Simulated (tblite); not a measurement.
## GeH2F (charge −1): optimise calculation

- system: GeH2F, charge −1, SMILES [F][GeH2-]
- method: GFN1-xTB, R-SCC (tblite 0.8.0)

The run did not end well. The geometry comes from this level: GFN2-xTB.

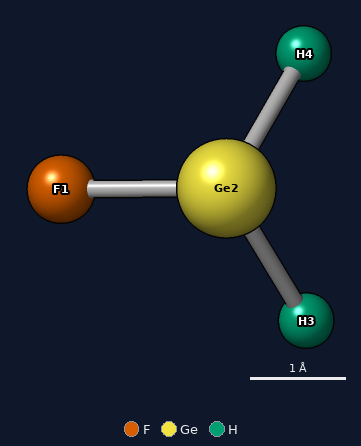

Fig. 1: The input geometry (ball-and-stick view, seen at a tilt; atoms are numbered from 1 in the order of the input). Sticks mark near contacts. Bond lengths as drawn: F–Ge 1.94 Å and Ge–H 1.95 Å.

**The input (job.py)**
```python
import json
import numpy as np
from tblite.interface import Calculator
from tblite.interface import symbols_to_numbers
from scipy.optimize import minimize

symbols = list(map(str, np.loadtxt("molecule.xyz", skiprows=2, usecols=0, dtype=str, ndmin=1)))
numbers = np.array(symbols_to_numbers(symbols))
positions = np.loadtxt("molecule.xyz", skiprows=2, usecols=(1, 2, 3), ndmin=2) / 0.5291772

tb = Calculator("GFN1-xTB", numbers, positions, charge=-1, uhf=0)
tb.set("verbosity", 0)
tb.set("accuracy", 0.01)
last, frames, energies, grads = [None], [], [], []

def fun(x):
    tb.update(x.reshape(-1, 3))
    last[0] = tb.singlepoint(last[0])
    return float(last[0].get('energy')), last[0].get('gradient').ravel()

def show(x):
    e, g = fun(x)
    frames.append(x.reshape(-1, 3).tolist())
    energies.append(e)
    grads.append(g.reshape(-1, 3).tolist())
    print(f"{len(energies) - 1:4d} {e:16.9f} {np.abs(g).max():12.3e} {np.linalg.norm(g):12.3e}")

print("step      energy/Eh       max grad     grad norm")
show(positions.ravel())
opt = minimize(fun, positions.ravel(), jac=True, method="BFGS", callback=show, options={"gtol": 3e-05, "maxiter": 500})
print("converged:", opt.success, "-", opt.message)
fun(opt.x)
wfn = last[0]
final = opt.x.reshape(-1, 3)
print("final geometry (angstrom)")
for s, p in zip(symbols, final * 0.529177210903):
    print(f"{s:<2} {p[0]:12.6f} {p[1]:12.6f} {p[2]:12.6f}")
print(f"Total energy: {wfn.get('energy') * 2625.4996:.8f} kJ/mol")
eps = np.atleast_2d(wfn.get("orbital-energies")) * 27.211386
occ = np.atleast_2d(wfn.get("orbital-occupations"))
filled = occ.sum(axis=0) if eps.shape[0] == 1 else occ[0]
homo = np.nonzero(filled > 0.5)[0].max()
print(f"HOMO {eps[0, homo]:.4f} eV")
if homo + 1 < eps.shape[1]:
    print(f"LUMO {eps[0, homo + 1]:.4f} eV, gap {eps[0, homo + 1] - eps[0, homo]:.4f} eV")
mu = wfn.get("dipole") * 2.541746
print(f"|mu|: {np.linalg.norm(mu):.4f} D, components " + " ".join(f"{c:.4f}" for c in mu))
q = wfn.get("charges")
print("Charges:", " ".join(f"{s}{i + 1}={c:+.4f}" for i, (s, c) in enumerate(zip(symbols, q))))
out = {k: np.asarray(wfn.get(k)).tolist() for k in ("energy", "gradient", "charges", "dipole", "orbital-energies", "orbital-occupations")}
out.update(symbols=symbols, positions=(positions * 0.529177210903).tolist(), final=final.tolist(), frames=frames, step_energies=energies, grads=grads, success=bool(opt.success))
json.dump(out, open("results.json", "w"))
```

**File molecule.xyz**
```
4

F      0.083660    -0.585730     1.616660
Ge     0.551710    -0.433670    -0.262640
H     -1.254550    -0.490040    -0.992470
H      0.619180     1.509430    -0.361540
```

Machine: 1 thread of Arm Neoverse V1, 24 GiB of memory available, shared host.

Launch command:
```bash
python job.py
```

**Output**
```
step      energy/Eh       max grad     grad norm
   0     -8.064387259    4.812e-02    9.290e-02
   1     -8.102338605    3.823e-02    6.718e-02
   2    -50.554404933    4.285e+00    5.544e+00
tblite.exceptions.TBLiteRuntimeError: SCF not converged in 250 cycles
```

**What the run reported**

| quantity | value |
| --- | --- |
| outcome | not converged |
| wall time | 0.66 s |
| peak memory | 0.087 GiB |

**Diagnosis**

The run did not converge. Its last values are not results.
